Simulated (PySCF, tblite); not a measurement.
# C₄H₁₀GeO: geometry, infrared bands and NMR shifts

What infrared bands and NMR shifts should C₄H₁₀GeO (`C/C=C(/C)[O][GeH3]`) show?

Computed with tblite 0.8.0 and PySCF 2.14.0, with density-fitted response routines of our own, on a single molecule in the gas phase. Atoms are numbered from 0 throughout.

## 1. The starting structure

16 atoms, charge 0, multiplicity 1; geometry from: force field or distance geometry start.

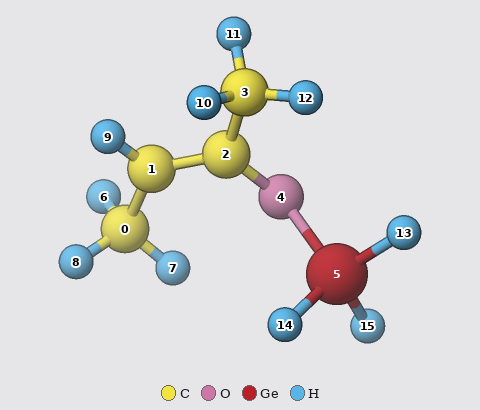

As it starts; carbon yellow, oxygen pink, germanium red, hydrogen blue, atoms numbered.

## 2. Relaxing the molecule with GFN2-xTB

Job settings and geometry (Å):

```
{"job": {"kind": "relax", "xc": "GFN2-xTB", "basis": "xTB"}, "charge": 0, "multiplicity": 1}
C     -1.973800    -0.938500    -0.202000
C     -1.323400     0.360200     0.083100
C     -0.059100     0.630800    -0.222400
C      0.466400     1.976800     0.121700
O      0.661900    -0.347100    -0.867800
Ge     1.951300    -1.301000    -0.001000
H     -2.674900    -0.767300    -1.079000
H     -1.230200    -1.694500    -0.457500
H     -2.543000    -1.229600     0.721500
H     -1.895000     1.112100     0.601800
H      0.121800     2.182600     1.174600
H      0.047500     2.730300    -0.588300
H      1.571900     1.981400     0.100700
H      3.223500    -0.393000     0.019700
H      1.500000    -1.707400     1.418200
H      2.147300    -2.586800    -0.834900
```

Run with:

```sh
> OMP_NUM_THREADS=1 python probes_run.py task.json out
```

This one command runs all jobs of the session in turn.

The program printed:

```text
step      E/eV     max force
  0    -534.32558    1.337
  1    -534.44854    0.882
  2    -534.52951    0.826
  3    -534.56895    0.565
  4    -534.60138    0.358
  5    -534.61560    0.424
  6    -534.63286    0.438
  7    -534.64863    0.327
  8    -534.66262    0.294
  9    -534.67262    0.246
 10    -534.68023    0.268
 11    -534.68566    0.156
 12    -534.68948    0.138
 13    -534.69244    0.113
 14    -534.69481    0.131
 15    -534.69653    0.092
 16    -534.69775    0.080
 17    -534.69862    0.067
 18    -534.69924    0.056
 19    -534.69972    0.047
 20    -534.70013    0.061
 21    -534.70060    0.074
 22    -534.70119    0.068
 23    -534.70190    0.078
 24    -534.70258    0.060
 25    -534.70316    0.062
 26    -534.70371    0.067
 27    -534.70431    0.064
 28    -534.70495    0.061
 29    -534.70551    0.051
 30    -534.70596    0.052
 31    -534.70642    0.058
 32    -534.70707    0.091
 33    -534.70789    0.098
 34    -534.70862    0.064
 35    -534.70912    0.054
 36    -534.70955    0.046
 37    -534.71007    0.065
 38    -534.71072    0.068
 39    -534.71134    0.057
 40    -534.71185    0.060
 41    -534.71240    0.073
 42    -534.71331    0.099
 43    -534.71490    0.126
 44    -534.71707    0.118
 45    -534.71921    0.110
 46    -534.72131    0.141
 47    -534.72233    0.151
 48    -534.72457    0.138
 49    -534.72585    0.098
 50    -534.72719    0.069
 51    -534.72789    0.068
 52    -534.72899    0.073
 53    -534.73002    0.079
 54    -534.73062    0.085
 55    -534.73150    0.100
 56    -534.73222    0.105
 57    -534.73504    0.106
 58    -534.73595    0.114
 59    -534.73752    0.109
 60    -534.73922    0.096
 61    -534.74040    0.082
 62    -534.74215    0.125
 63    -534.74373    0.142
 64    -534.74499    0.103
 65    -534.74712    0.137
 66    -534.74853    0.110
 67    -534.75016    0.096
 68    -534.75093    0.063
 69    -534.75161    0.066
 70    -534.75237    0.049
 71    -534.75303    0.048
 72    -534.75331    0.045
 73    -534.75356    0.035
 74    -534.75387    0.041
 75    -534.75424    0.049
 76    -534.75465    0.050
 77    -534.75516    0.050
 78    -534.75586    0.066
 79    -534.75681    0.089
 80    -534.75786    0.069
 81    -534.75885    0.086
 82    -534.75981    0.090
 83    -534.76071    0.086
 84    -534.76157    0.105
 85    -534.76236    0.090
 86    -534.76301    0.047
 87    -534.76332    0.044
 88    -534.76362    0.050
 89    -534.76386    0.036
 90    -534.76407    0.040
 91    -534.76421    0.024
 92    -534.76431    0.024
 93    -534.76441    0.029
 94    -534.76458    0.040
 95    -534.76480    0.046
 96    -534.76503    0.035
 97    -534.76518    0.027
 98    -534.76531    0.033
 99    -534.76547    0.045
100    -534.76573    0.048
101    -534.76599    0.033
102    -534.76614    0.034
103    -534.76625    0.029
104    -534.76637    0.029
105    -534.76650    0.024
106    -534.76657    0.010
107    -534.76659    0.010
```

Along the way: (not every step is listed)

| step | energy from step 0 (eV) | largest force (eV/Å) |
| --- | --- | --- |
| 0 | 0.0000 | 1.3372 |
| 1 | -0.1230 | 0.8821 |
| 2 | -0.2039 | 0.8256 |
| 3 | -0.2434 | 0.5645 |
| 4 | -0.2758 | 0.3577 |
| 5 | -0.2900 | 0.4238 |
| 6 | -0.3073 | 0.4383 |
| 7 | -0.3231 | 0.3267 |
| 8 | -0.3370 | 0.2936 |
| 17 | -0.3730 | 0.0670 |
| 26 | -0.3781 | 0.0667 |
| 35 | -0.3835 | 0.0539 |
| 44 | -0.3915 | 0.1178 |
| 53 | -0.4044 | 0.0786 |
| 62 | -0.4166 | 0.1248 |
| 71 | -0.4275 | 0.0481 |
| 80 | -0.4323 | 0.0691 |
| 89 | -0.4383 | 0.0359 |
| 98 | -0.4397 | 0.0332 |
| 102 | -0.4406 | 0.0335 |
| 103 | -0.4407 | 0.0292 |
| 104 | -0.4408 | 0.0287 |
| 105 | -0.4409 | 0.0239 |
| 106 | -0.4410 | 0.0105 |
| 107 | -0.4410 | 0.0098 |

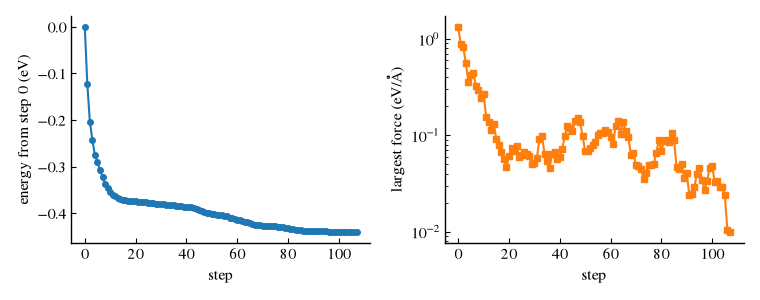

Energy and force, step by step.

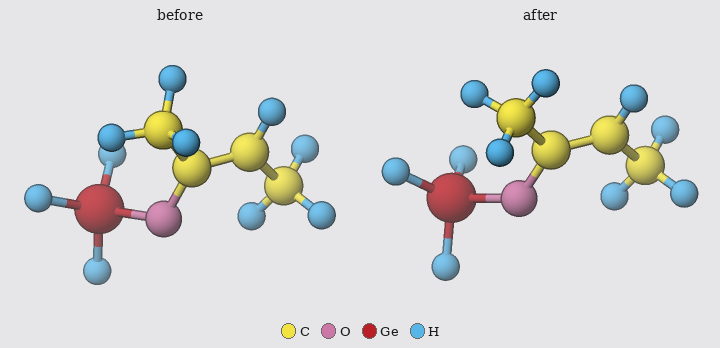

Before and after, at one scale.

Close pairs (by a distance rule), those that changed most:

| bond | before (Å) | after (Å) | change (Å) |
| --- | --- | --- | --- |
| O4–Ge5 | 1.823 | 1.742 | -0.081 |
| Ge5–H13 | 1.563 | 1.505 | -0.058 |
| Ge5–H15 | 1.545 | 1.489 | -0.056 |
| C0–H6 | 1.136 | 1.090 | -0.046 |
| C3–H10 | 1.127 | 1.085 | -0.041 |
| Ge5–H14 | 1.544 | 1.504 | -0.039 |
| C0–H8 | 1.123 | 1.090 | -0.034 |
| C3–H11 | 1.117 | 1.090 | -0.027 |

The next job starts from the end point, and lists it.

## 3. Vibrational analysis with GFN2-xTB

Job settings and geometry (Å):

```
{"job": {"kind": "ir", "xc": "GFN2-xTB", "basis": "xTB"}, "charge": 0, "multiplicity": 1}
C     -2.109581    -0.949030    -0.073929
C     -1.416115     0.356281     0.139598
C     -0.138439     0.595368    -0.135122
C      0.536517     1.910424     0.114386
O      0.653594    -0.361431    -0.716339
Ge     2.041106    -1.216067    -0.100202
H     -2.837402    -0.866070    -0.881336
H     -1.393336    -1.724677    -0.335186
H     -2.644713    -1.244459     0.828119
H     -2.016233     1.158975     0.541228
H     -0.170964     2.647694     0.480629
H      0.991850     2.272632    -0.806885
H      1.330632     1.777190     0.852475
H      3.157786    -0.267786     0.245064
H      1.656633    -2.012083     1.116961
H      2.351066    -2.068017    -1.280875
```

The program printed:

```text
mode    cm-1     km/mol
  1     -34.0      1.30
  2      93.7      0.22
  3      98.2      0.73
  4     128.9      1.16
  5     140.8      0.32
  6     232.5      2.93
  7     233.6      1.38
  8     389.9      8.83
  9     446.6     49.32
 10     513.8     25.93
 11     556.1     49.11
 12     579.4     60.66
 13     617.9    110.98
 14     755.7    354.00
 15     793.5    122.95
 16     801.0     49.22
 17     827.1    177.61
 18     871.5     14.20
 19     991.4     55.95
 20    1013.3      3.32
 21    1036.9     76.89
 22    1053.6     16.05
 23    1132.1     13.82
 24    1191.7     94.44
 25    1297.1     96.57
 26    1389.1      9.53
 27    1402.6      5.97
 28    1463.9      5.24
 29    1472.8      4.22
 30    1475.8      3.43
 31    1485.9      1.35
 32    1731.7     46.04
 33    1918.4    117.97
 34    1975.8    516.88
 35    2091.8    395.15
 36    2966.9     39.19
 37    2990.3     35.46
 38    3007.5     13.44
 39    3008.2     52.97
 40    3034.2     18.31
 41    3057.0     17.54
 42    3083.1     56.28
```

Which atoms move in the most intense modes:

| cm⁻¹ | km/mol | atoms |
| --- | --- | --- |
| 618 | 111.0 | H15 33 %, O4 22 %, H13 16 %, H14 10 % |
| 756 | 354.0 | H15 41 %, H14 28 %, H13 26 % |
| 794 | 123.0 | H15 44 %, H9 21 %, H13 17 %, H14 12 % |
| 827 | 177.6 | H13 48 %, H14 46 % |
| 1297 | 96.6 | H9 56 %, C2 23 % |
| 1918 | 118.0 | H13 52 %, H14 42 % |
| 1976 | 516.9 | H14 54 %, H13 44 % |
| 2092 | 395.1 | H15 93 % |

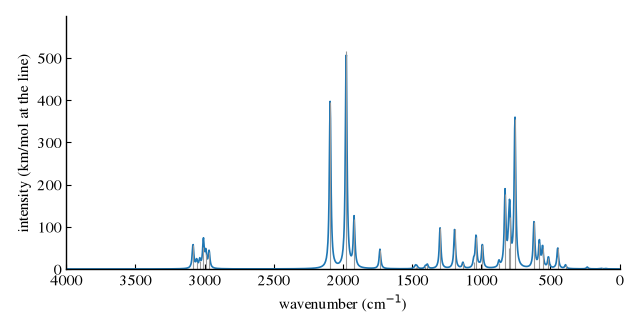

The infrared spectrum from these modes, unscaled. Lines are broadened to a width of 14 cm⁻¹ (Lorentzian).

## 4. Nuclear shieldings: PBE0/pcSseg-1

Same as in step 3 but for these lines:

```diff
@@ -1,2 +1,2 @@
-{"job": {"kind": "ir", "xc": "GFN2-xTB", "basis": "xTB"}, "charge": 0, "multiplicity": 1}
+{"job": {"kind": "nmr", "xc": "PBE0", "basis": "pcSseg-1"}, "charge": 0, "multiplicity": 1}
 C     -2.109581    -0.949030    -0.073929
```

With the program's defaults for keys left out, this is: GIAO PBE0/pcSseg-1 NMR shielding, non-relativistic, gas phase.

The program printed:

```text
coarse grid: 58040 points
cycle   1  E = -2309.7328264513  dE = -1.741e-02  |g| = 1.093e+00  |ddm| = 3.586e+00
cycle   2  E = -2309.5564298830  dE =  1.764e-01  |g| = 1.437e+00  |ddm| = 1.583e+00
cycle   3  E = -2309.8557151503  dE = -2.993e-01  |g| = 2.682e-01  |ddm| = 1.183e+00
cycle   4  E = -2309.8675219696  dE = -1.181e-02  |g| = 7.870e-02  |ddm| = 2.292e-01
cycle   5  E = -2309.8684338731  dE = -9.119e-04  |g| = 2.781e-02  |ddm| = 8.316e-02
cycle   6  E = -2309.8686242587  dE = -1.904e-04  |g| = 6.281e-03  |ddm| = 2.682e-02
cycle   7  E = -2309.8686320018  dE = -7.743e-06  |g| = 1.061e-03  |ddm| = 5.379e-03
final grid: 122800 points
cycle   8  E = -2309.8686102339  dE =  1.100e-08  |g| = 1.246e-03  |ddm| = 2.672e-03
cycle   9  E = -2309.8686100439  dE =  1.900e-07  |g| = 1.594e-03  |ddm| = 2.317e-03
cycle  10  E = -2309.8686105607  dE = -5.168e-07  |g| = 1.409e-04  |ddm| = 1.270e-03
cycle  11  E = -2309.8686105652  dE = -4.411e-09  |g| = 2.800e-05  |ddm| = 1.229e-04
cycle  12  E = -2309.8686105653  dE = -1.464e-10  |g| = 4.984e-06  |ddm| = 2.272e-05
converged SCF energy = -2309.8686105653

GIAO shielding tensors (ppm)
atom      isotropic    diamagn.    paramagn.     s11        s22        s33       span
  0 C      173.188     247.570     -74.382    157.591    176.986    184.988     27.397
  1 C       75.779     257.564    -181.785    -22.570    104.083    145.824    168.394
  2 C       29.305     253.817    -224.512    -74.088     64.337     97.667    171.755
  3 C      163.359     248.521     -85.161    144.591    158.126    187.362     42.771
  4 O      251.350     406.914    -155.564    149.850    249.923    354.277    204.427
  5 Ge    1417.970    2756.916   -1338.946   1290.683   1327.410   1635.816    345.134
  6 H       30.152      28.683       1.469     25.682     27.344     37.430     11.749
  7 H       29.408      31.787      -2.379     24.259     30.991     32.973      8.714
  8 H       30.371      29.298       1.073     26.206     27.696     37.209     11.003
  9 H       26.912      33.709      -6.797     23.766     26.582     30.387      6.621
 10 H       29.960      30.257      -0.297     25.797     28.900     35.182      9.385
 11 H       29.874      29.494       0.380     26.218     27.888     35.517      9.299
 12 H       29.712      30.648      -0.936     25.373     29.559     34.204      8.830
 13 H       26.525      29.142      -2.617     19.458     23.046     37.071     17.613
 14 H       26.808      29.513      -2.704     20.080     22.931     37.414     17.334
 15 H       26.883      29.255      -2.371     20.070     22.600     37.981     17.911
```

Wall time 41 s (1 thread of Arm Neoverse N1, shared host); peak memory 0.85 GiB.

Shifts follow as δ = σ(reference) − σ, with reference shieldings (ppm) from runs at the same level and on the same kind of geometry: 1H TMS 31.72, 13C TMS 186.9, 17O H2O 336.1, 73Ge GeMe4 1331. The references are single molecules in the gas phase, so shifts against H2O, NH3, PH3, H3PO4 or CFCl3 are not on the usual liquid scales and can be off by tens of ppm. Atoms listed in one row are averaged.

| atoms | environment | σ (ppm) | δ (ppm) |
| --- | --- | --- | --- |
| C2 | alkene carbon bearing oxygen | 29.3 | 157.6 |
| C1 | β carbon of an enol-ether or enamine type C=C | 75.8 | 111.1 |
| C3 | allylic methyl carbon | 163.4 | 23.6 |
| C0 | allylic methyl carbon | 173.2 | 13.7 |
| H13, H14, H15 | hydrogen on a germanium bonded to O | 26.74 | 4.98 |
| H9 | hydrogen on a β carbon of an enol-ether or enamine type C=C | 26.91 | 4.81 |
| H10, H11, H12 | hydrogen on an allylic methyl carbon | 29.85 | 1.87 |
| H6, H7, H8 | hydrogen on an allylic methyl carbon | 29.98 | 1.74 |
| O4 | oxygen bonded to C, Ge | 251.3 | 84.7 |
| Ge5 | germanium bonded to O, 3 H | 1418 | -87 |

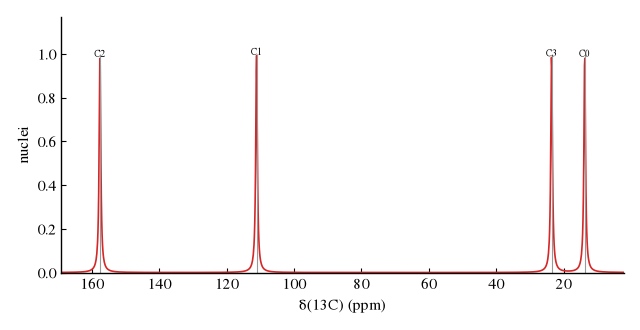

13C lines at the computed shifts, without couplings. Lines are broadened to a width of 0.58 ppm (Lorentzian).

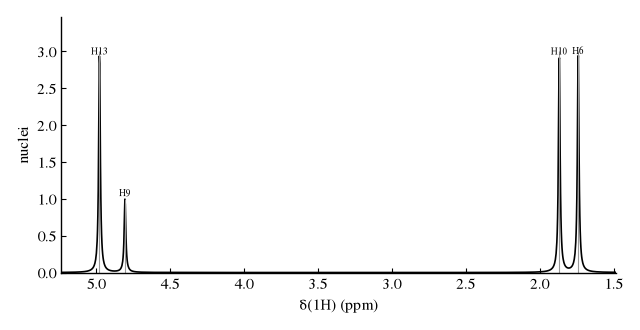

1H lines at the computed shifts, without couplings. Lines are broadened to a width of 0.01 ppm (Lorentzian).

Charges from the same density, by scheme (e):

| atoms | Mulliken | IAO | Hirshfeld | ESP fit |
| --- | --- | --- | --- | --- |
| C0 | -0.20 | -0.42 | -0.13 | -0.39 |
| C1 | -0.28 | -0.22 | -0.08 | -0.17 |
| C2 | 0.12 | 0.19 | 0.06 | 0.26 |
| C3 | -0.20 | -0.44 | -0.13 | -0.73 |
| O4 | -0.72 | -0.58 | -0.22 | -0.34 |
| Ge5 | 0.53 | 0.74 | 0.40 | 0.44 |

Hirshfeld charges:

C0 -0.13; C1 -0.08; C2 0.06; C3 -0.13; O4 -0.22; Ge5 0.40; H6 0.04; H7 0.03; H8 0.04; H9 0.04; H10 0.05; H11 0.04; H12 0.04; H13 -0.07; H14 -0.07; H15 -0.06

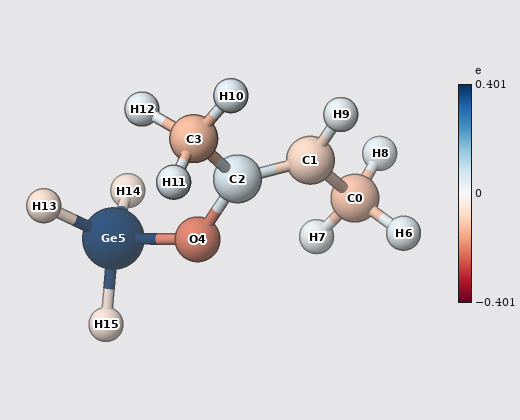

Hirshfeld charges, as colours on the atoms.

Mayer bond orders: C0–C1 1.07, C1–C2 1.81, C2–C3 1.06, C2–O4 0.93, O4–Ge5 0.78.

## 5. Outcome

```
                                                              quantity                         value
                             strongest single infrared mode (GFN2-xTB)         1976 cm⁻¹, 517 km/mol
                                          zero-point energy (GFN2-xTB)                 76.3 kcal/mol
                                13C shifts against TMS (PBE0/pcSseg-1)  157.6, 111.1, 23.6, 13.7 ppm
1H shifts against TMS (PBE0/pcSseg-1, means over atoms taken as alike)    4.98, 4.81, 1.87, 1.74 ppm
                                17O shifts against H2O (PBE0/pcSseg-1)                      84.7 ppm
                             73Ge shifts against GeMe4 (PBE0/pcSseg-1)                       -87 ppm
```

**Reading.** Over 107 steps the energy fell by 0.441 eV; of the close pairs, O4–Ge5 changed most, 1.823 to 1.742 Å. The lowest mode is imaginary (34i cm⁻¹), so the xTB geometry is not a minimum. The strongest single mode, at 1976 cm⁻¹, moves mainly H14 and H13. GFN2-xTB is a fitted tight-binding method: band positions and strengths are rough. Its intensities can rank the bands wrongly. C2 (alkene carbon bearing oxygen) lies farthest downfield among carbon, at 157.6 ppm; an sp2 carbon further deshielded by the attached heteroatom. At PBE0/pcSseg-1: The largest span, 345 ppm, is at Ge5, where the paramagnetic term is -1339 ppm. Spin-orbit coupling is left out, which matters for shieldings and couplings at and beside the heavy atoms.
